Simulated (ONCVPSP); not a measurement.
## Pseudopotential generation, with input and output: Xe

- system: xenon (Xe, Z = 54), core [Ar] 3d10, reference valence 4s2 4p6 4d10 5s2 5p6, valence charge 26.
- method: ONCV potential, PW91, scalar-relativistic, made with ONCVPSP 4.0.1

### Input file
```
# ATOM AND REFERENCE CONFIGURATION
# atsym  z   nc   nv     iexc    psfile
  Xe 54.00    6    5  -109134      upf
#
#   n    l    f
    1    0    2.00
    2    0    2.00
    2    1    6.00
    3    0    2.00
    3    1    6.00
    3    2   10.00
    4    0    2.00
    4    1    6.00
    4    2   10.00
    5    0    2.00
    5    1    6.00
#
# PSEUDOPOTENTIAL AND OPTIMIZATION
# lmax
    2
#
#   l,   rc,      ep,       ncon, nbas, qcut
    0    0.40    0.00    4    7   36.50
    1    1.10    0.00    4    8   12.80
    2    0.85    0.00    4    7    9.90
#
# LOCAL POTENTIAL
# lloc, lpopt,  rc(5),   dvloc0
    4    5    0.30    2.00
#
# VANDERBILT-KLEINMAN-BYLANDER PROJECTORs
# l, nproj, debl
    0    2    1.90
    1    2    2.80
    2    2    3.20
#
# MODEL CORE CHARGE
# icmod, fcfact, rcfact
    2    0.45    0.65
#
# LOG DERIVATIVE ANALYSIS
# epsh1, epsh2, depsh
   -9.00    5.00    0.04
#
# OUTPUT GRID
# rlmax, drl
    6.00    0.01
#
# TEST CONFIGURATIONS
# ncnf
    4
# nvcnf
#   n    l    f
    5
    4    0    2.00
    4    1    6.00
    4    2   10.00
    5    0    2.00
    5    1    5.00
#
    5
    4    0    2.00
    4    1    6.00
    4    2   10.00
    5    0    2.00
    5    1    4.00
#
    5
    4    0    2.00
    4    1    6.00
    4    2   10.00
    5    0    2.00
    5    1    3.00
#
    5
    4    0    2.00
    4    1    6.00
    4    2   10.00
    5    0    1.00
    5    1    6.00
#
```

Hardware: 1 CPU thread, shared host.

Run as:
```bash
oncvpsp.x < Xe.dat > Xe.out
```

### The program's output (extracts)
```
ONCVPSP  (Optimized Norm-Conservinng Vanderbilt PSeudopotential)
scalar-relativistic version 4.0.1

#   n    l    f        energy (Ha)
    1    0    2.00    -1.2633442E+03
    2    0    2.00    -1.9661815E+02
    2    1    6.00    -1.7643199E+02
    3    0    2.00    -4.0215304E+01
    3    1    6.00    -3.3696462E+01
    3    2   10.00    -2.4027319E+01
    4    0    2.00    -7.2572058E+00
    4    1    6.00    -5.1928284E+00
    4    2   10.00    -2.1843369E+00
    5    0    2.00    -7.2816174E-01
    5    1    6.00    -3.0437941E-01

Reference configufation results
  iterations    27
  all-electron total energy (Ha)   -7.44831773D+03

Begin loop to  construct optimized pseudo wave functions
and semi-local pseudopoentials for all angular momenta

Calculating optimized projector #   1

 for l=   0

    Fraction of norm inside rc  0.090761
    Optimizing pswf for qcut=  36.49 a_B^-1,  ecut= 665.79 Ha
    Residual kinetic energy error=  1.31D-02 Ha
 ERROR pspot:  first pseudo wave function has node,          program will stop
 ERROR pspot: try changing psp parameters for this l
```

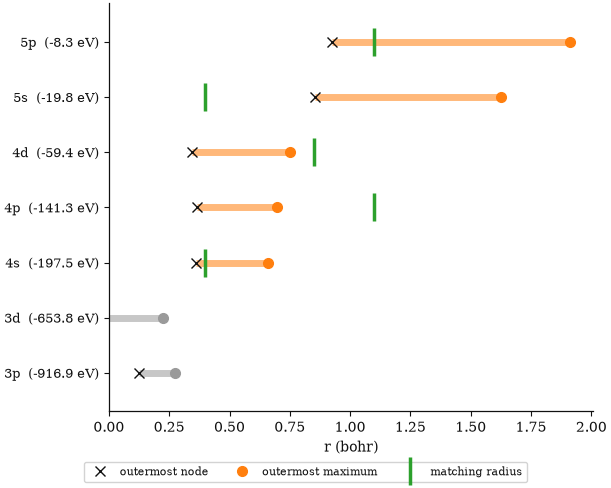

Outer shells of the all-electron reference atom: each bar runs from the outermost node (or the nucleus) to the outermost maximum of u(r); the tick is the radius chosen for the pseudo-wave. Shells without a tick have no pseudo-wave of their own. Levels, nodes and maxima are from ld1.x, scalar-relativistic.

- Radii against the shells: 4s: 0.40 bohr, between node and maximum; 4p: 1.10 bohr, outside the maximum; 4d: 0.85 bohr, outside the maximum; 5s: 0.40 bohr, inside the outermost node; 5p: 1.10 bohr, between node and maximum.

### Outcome

- outcome: ended with an error

### Diagnosis

The generator stopped with the message “ERROR pspot: first pseudo wave function has node, program will stop”. In words: the optimised pseudo-wave of the first projector has a node, so the radial equation cannot be inverted for a potential. It was at work on the s channel when it stopped.

The ONCVPSP run behind this lasted 0.25 s of wall time on one thread (processor not recorded).
